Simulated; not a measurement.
# TlHgBr2: what a guessed cell relaxes into

The task: take a trial cell of TlHgBr2 to zero force and stress.

Computed with an electronic-structure code (DFT PBE, scalar-relativistic, plane waves, PAW, unless a step's input says otherwise).

## Step 1: Starting point

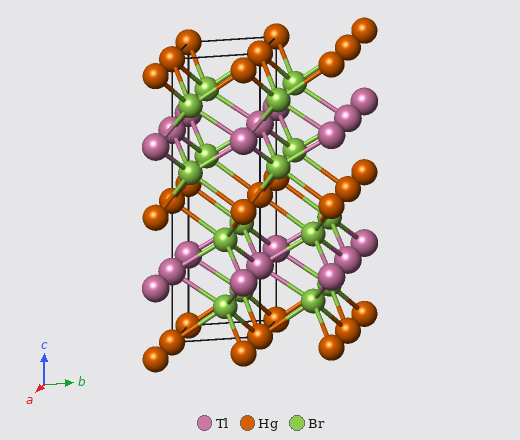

The starting structure, seen slightly off an axis (thallium pink, mercury orange, bromine green). 2×2×1 cells are drawn. Atoms on the faces are drawn again on the opposite ones.

As a file:

```cif
data_structure
_symmetry_space_group_name_H-M 'P 1'
_symmetry_Int_Tables_number 1
_cell_length_a 4.0276
_cell_length_b 4.0276
_cell_length_c 12.4118
_cell_angle_alpha 90.000
_cell_angle_beta 90.000
_cell_angle_gamma 120.000
_cell_volume 174.36
loop_
_atom_site_label
_atom_site_type_symbol
_atom_site_fract_x
_atom_site_fract_y
_atom_site_fract_z
_atom_site_occupancy
Tl1 Tl 0.00000 0.00000 0.25000 1
Tl2 Tl 0.00000 0.00000 0.75000 1
Hg1 Hg 0.00000 0.00000 0.00000 1
Hg2 Hg 0.00000 0.00000 0.50000 1
Br1 Br 0.33333 0.66667 0.13172 1
Br2 Br 0.66667 0.33333 0.86828 1
Br3 Br 0.66667 0.33333 0.63172 1
Br4 Br 0.33333 0.66667 0.36828 1
```

The cell is invented: Tl between sheets of the PbI2 type, stage 1 (P6_3/mmc, No. 194). The dimensions are guesses.

## Step 2: A first look at the guess

input.yaml

```yaml
crystal:
  lattice:
    - [4.02758054, 0.0, 0.0]
    - [-2.01379027, 3.48798707, 0.0]
    - [0.0, 0.0, 12.4117505]
  atoms:
    - { symbol: Tl, position: [0.0, 0.0, 0.25] }
    - { symbol: Tl, position: [0.0, 0.0, 0.75] }
    - { symbol: Hg, position: [0.0, 0.0, 0.0] }
    - { symbol: Hg, position: [0.0, 0.0, 0.5] }
    - { symbol: Br, position: [0.33333333, 0.66666667, 0.13171561] }
    - { symbol: Br, position: [0.66666667, 0.33333333, 0.86828439] }
    - { symbol: Br, position: [0.66666667, 0.33333333, 0.63171561] }
    - { symbol: Br, position: [0.33333333, 0.66666667, 0.36828439] }
basis:
  ecutwfc: 420
kpoints:
  mp_grid: { grid: [6, 6, 2] }
hamiltonian:
  xc: pbe
scf:
  occupations: { method: gaussian, width: 0.1 }
  lower_state_search: "off"
output:
  forces: true
  stress: true
  eigenvalues: true
```

Run with:

```sh
> dft run input.yaml --threads 1 --pin off --max-ram 2560MiB --backend cpu --events-out ev --progress --plain --runs-dir out
```

The program printed, cut to the lines that bear on the results:

```text
Warning: RAYON_NUM_THREADS=1 ignored (pool sized by the plan → 1); use --threads N
[...]
Pseudopotentials: kind: paw
Pseudopotential: Tl, paw, valence charge 13, recommended cutoff 420 eV (normal), Tl.paw
Pseudopotential: Hg, paw, valence charge 20, recommended cutoff 420 eV (normal), Hg.paw
Pseudopotential: Br, paw, valence charge 7, recommended cutoff 420 eV (normal), Br.paw
Functional definition: PBE
[...]
Crystal: 8 atoms, lattice volume = 174.362 Å³
Basis set: ecut = 420 eV, 3413 PW (Γ), exchange–correlation on 54×54×180 points (8 copies of the dense FFT grid, shifted against one another)
Bands: 57, of which v1, the nominal top of the filled ones, is band 47 counted from 1 (46 counted from 0)
[...]
Entropy (-TS):   -0.037685 eV (-4.711 meV/atom)
Fermi energy:    12.267877 eV
[...]
--- Forces (eV/Å), atoms counted from 1 ---
  atom   1  Tl     0.00000000     0.00000000     0.00000000
  atom   2  Tl     0.00000000    -0.00000000     0.00000000
  atom   3  Hg     0.00000000    -0.00000000    -0.00000000
  atom   4  Hg     0.00000000     0.00000000     0.00000000
  atom   5  Br    -0.00000000    -0.00000000    -2.58847806
  atom   6  Br    -0.00000000     0.00000000     2.58847806
  atom   7  Br     0.00000000     0.00000000    -2.58847806
  atom   8  Br     0.00000000    -0.00000000     2.58847806
[...]
--- Stress (GPa, compression-positive) ---
       29.826091      -0.000000       0.000000
        0.000000      29.826091       0.000000
        0.000000       0.000000      40.245056
  P = ⅓ Tr σ = 33.2991 GPa (332.991 kbar)
--- Band table (eV; the first three rows and the last of 14) ---
[...]
```

It took 5.7 s on 1 thread of AMD EPYC 7B13 (Zen 3), shared host; peak memory 0.54 GiB.

From the probe: pressure 33.3 GPa, largest force 2.59 eV/Å, gap on this mesh none (metal). A cheap, loose relaxation comes first.

(Part 1 of 4 ends here.)
